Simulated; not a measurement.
System: C₈H₂₀N₄O₂Ti (cis-Ti(OMe)2(fmdMe)2).

```xyz
35

Ti    0.6278    0.0718    0.2758
O     0.2886   -0.0184    2.0482
C    -0.6733   -0.3654    2.9889
H    -0.7592    0.4228    3.7730
H    -0.4074   -1.3181    3.5053
H    -1.6781   -0.4889    2.5211
O     2.3954    0.4013    0.3535
C     3.3687    0.6224    1.3281
H     2.9420    0.5015    2.3525
H     3.7930    1.6498    1.2418
H     4.2118   -0.0968    1.2117
N    -1.6233    0.4192   -0.0639
C    -2.9164   -0.1438   -0.3085
C    -1.3102    1.6477   -0.4047
N    -0.0163    1.9620   -0.2695
C     0.5323    3.2490   -0.5895
H    -2.8678   -0.9575   -1.0711
H    -3.6521    0.6107   -0.6782
H    -3.3435   -0.6069    0.6098
H    -2.0543    2.3846   -0.8086
H     0.9553    3.7554    0.3079
H    -0.2371    3.9283   -1.0248
H     1.3606    3.1612   -1.3269
N     0.3343   -1.9910   -0.0817
C     0.0047   -3.2152    0.5885
C     0.1794   -1.7987   -1.3887
N     0.4455   -0.5683   -1.7876
C     0.1915   -0.0888   -3.1115
H     0.8605   -3.5955    1.1890
H    -0.2844   -4.0162   -0.1309
H    -0.8462   -3.0819    1.2947
H    -0.1713   -2.6077   -2.0814
H    -0.6265    0.6698   -3.1148
H    -0.1115   -0.9079   -3.8052
H     1.0874    0.4094   -3.5425
```

Geometry: PBE-D4/def2-SVP.

Computed with an electronic-structure code, RKS PBE0-D4/def2-TZVP.

What will maps of the electron density and electron localisation function show?

C–N (1.31 Å): ρ is about 2.6 e/Å³ halfway; the ELF peaks at about 0.90 between the atoms (a covalent bond).
Ti–O (1.80 Å): ρ is about 1 e/Å³ halfway; the ELF peaks at about 0.85 in the valence shell of O, 0.5 Å from its nucleus, and drops to about 0.20 between the two atoms.
Ti–N (2.07 Å): ρ is about 0.61 e/Å³ halfway; the ELF peaks at about 0.90 in the valence shell of N, 0.6 Å from its nucleus, and is about 0.30 at the midpoint.
C–H (1.12 Å): the density is about 1.9 e/Å³ at the midpoint; the ELF climbs to about 1 towards the hydrogen, as it does in any bond to H; a covalent bond by its length.

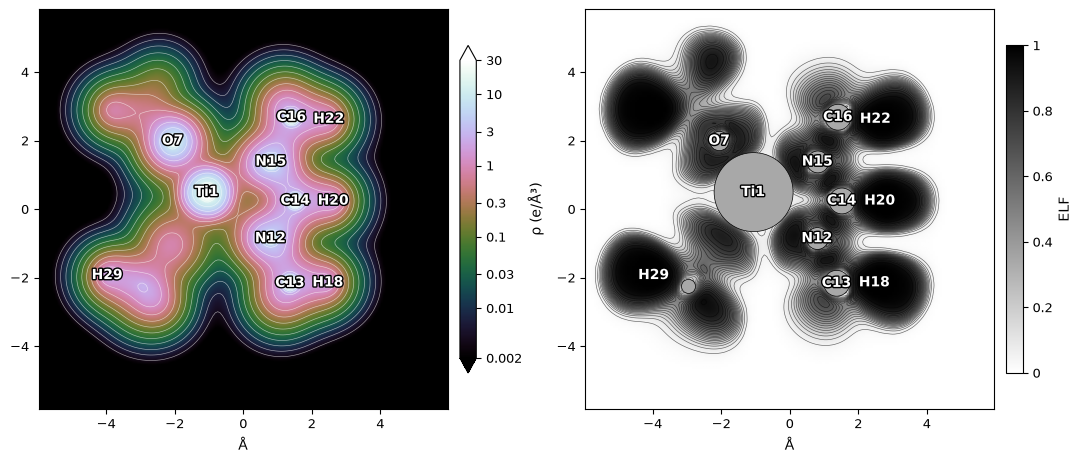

Computed electron density and electron localisation function on the plane of atoms C14, Ti1 and N15, in this order. Grey discs cover the atomic cores in the ELF map. 

The PBE0-D4/def2-TZVP single point behind this (35 atoms in its input) took 4 s of wall time on one NVIDIA H100 GPU, with 2 threads of AMD EPYC 7R13. The command was `dft run in.yaml --threads 2 --pin off --events-out ev --progress --plain --max-ram 31744MiB --backend cuda --devices 0, --max-vram 18GiB`. The host and GPU were shared, and the program was a development build.
